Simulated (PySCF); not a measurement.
# C₈H₁₃FSi: what the fields show

```xyz
23

C     3.7262    0.4833    0.0325
C     2.6322   -0.1600   -0.7462
C     1.3609   -0.1618   -0.3763
Si    0.3242    0.3430    1.1165
C    -0.7988   -0.8539    0.1086
C    -2.2223   -0.5401   -0.2577
C    -3.0852    0.2577    0.6706
C    -2.6182    0.8591   -0.6197
C     0.1960   -0.8299   -1.0676
F     0.4841   -2.0816   -1.5780
H     4.4767   -0.2564    0.3101
H     4.2219    1.2420   -0.5729
H     3.3307    0.9466    0.9335
H     2.9316   -0.6528   -1.6654
H    -0.0580    1.7543    1.1656
H     0.7178   -0.1355    2.4405
H    -0.7644   -1.8538    0.5523
H    -2.7131   -1.3346   -0.8117
H    -4.1274   -0.0056    0.7690
H    -2.6367    0.6157    1.5856
H    -1.8632    1.6296   -0.5788
H    -3.3399    1.0033   -1.4096
H    -0.1797   -0.2418   -1.9136
```

Geometry: GFN2-xTB.

Level of theory: PBE0/pcSseg-1, SCF density, gas phase, non-relativistic (PySCF).

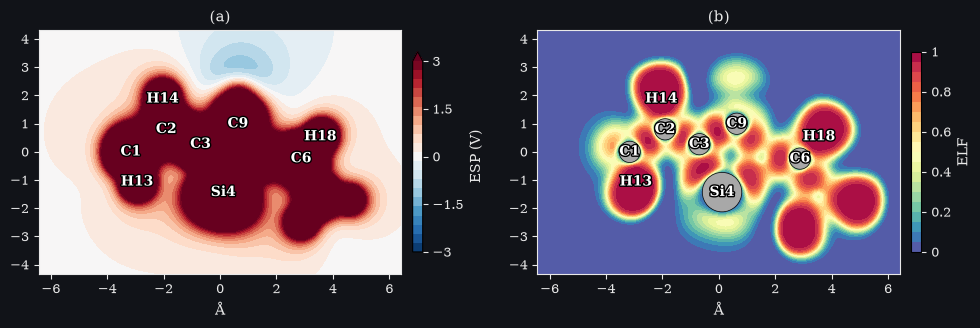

Figure 1. (a) electrostatic potential; (b) ELF on the plane of atoms C3, C2 and H14. Grey discs cover the atomic cores in the ELF map.

Interpret the plot.

The plane passes through C, Si and H nuclei. C–C (1.32 Å): the ELF peaks at about 0.95 between the atoms (a short, multiple covalent bond). C–Si (1.89 Å): the ELF peaks at about 0.95 between the atoms (a covalent bond). C–H (1.09 Å): the ELF climbs to about 1 towards the hydrogen, as it does in any bond to H: a covalent bond by its length. C–C (1.49 Å): the ELF peaks at about 0.95 between the atoms, as expected for a shared electron pair. In this plane, outside the dense part of the molecule, the potential is most negative (−1.1 V) near F10, which lies off the plane.

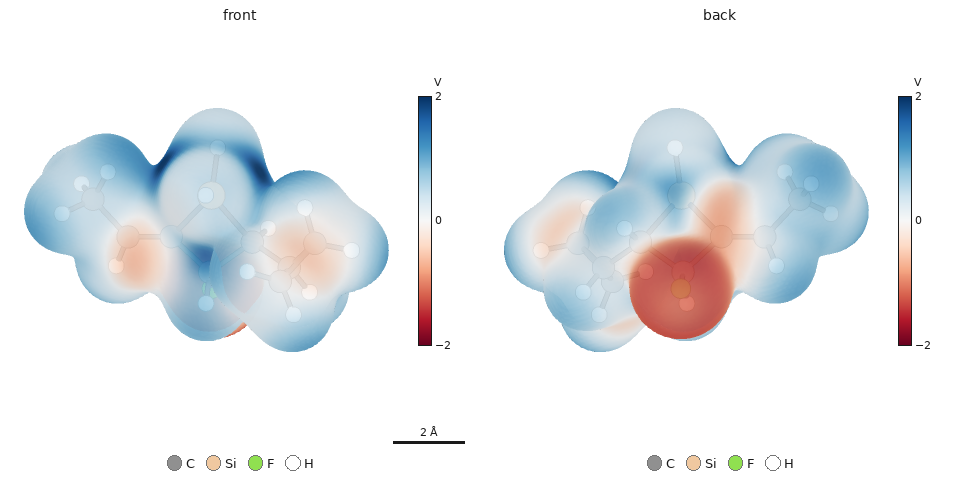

Figure 2. The electrostatic potential painted on the density surface at 0.004 e/bohr³, seen from the front and from behind; red is negative and blue positive.

Which sites attract a positive test charge, and which a negative one?

A positive charge is drawn to the negative regions and a negative charge to the positive ones. The most negative region (about −1.3 V, or −30 kcal/mol for a unit charge) lies over F10, the most positive (about +1.9 V, or +44 kcal/mol for a unit charge) over Si4.

Timing: the PBE0/pcSseg-1 NMR shielding run behind this (23 atoms in its input) took 81 s of wall time on one thread of Arm Neoverse V1, with a peak memory of 1.1 GiB. The host was shared, so the time is rough.
